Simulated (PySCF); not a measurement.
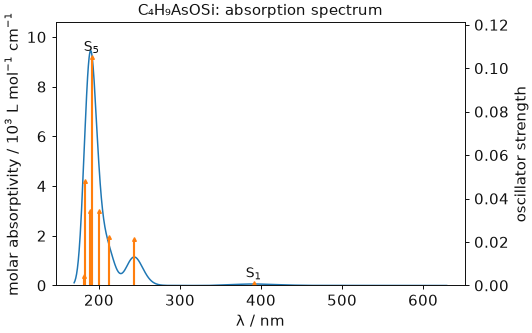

Computed absorption of C₄H₉AsOSi, SMILES O=C[Si@@H]1CCC[AsH]1. Vertical TDDFT excitations, CAM-B3LYP/def2-SVPD, PySCF, at a GFN2-xTB geometry (no frequency check), gas phase. The lowest 8 singlet states are shown; each is broadened by a Gaussian of 1/e half-width 0.30 eV. Sticks give oscillator strengths (right axis).

Where is the lowest singlet, and is it bright?

Answer. S1 lies at 3.17 eV (391 nm) with f = 0.001, mainly HOMO → LUMO (53 %); it is dark or nearly so.

List the transitions behind the spectrum.

Answer.
```
state  E (eV)  λ (nm)      f          main character
   S1    3.17     391  0.001      HOMO → LUMO (53 %)
   S2    5.09     244  0.021    HOMO−1 → LUMO (52 %)
   S3    5.85     212  0.022    HOMO → LUMO+1 (65 %)
   S4    6.21     200  0.034    HOMO−2 → LUMO (88 %)
   S5    6.49     191  0.105  HOMO−1 → LUMO+1 (54 %)
   S6    6.58     188  0.034    HOMO → LUMO+3 (75 %)
   S7    6.77     183  0.048  HOMO−1 → LUMO+3 (20 %)
   S8    6.82     182  0.004    HOMO−3 → LUMO (67 %)
```

Note: the tight-binding geometry is rougher than a DFT one and adds to the error; one conformer of a flexible molecule; core orbitals are frozen in the response.

The TDDFT CAM-B3LYP/def2-SVPD run behind this (16 atoms in its input) took 62 s of wall time on one thread of Arm Neoverse V2, with a peak memory of 1.1 GiB. The host was shared, so the time is rough.
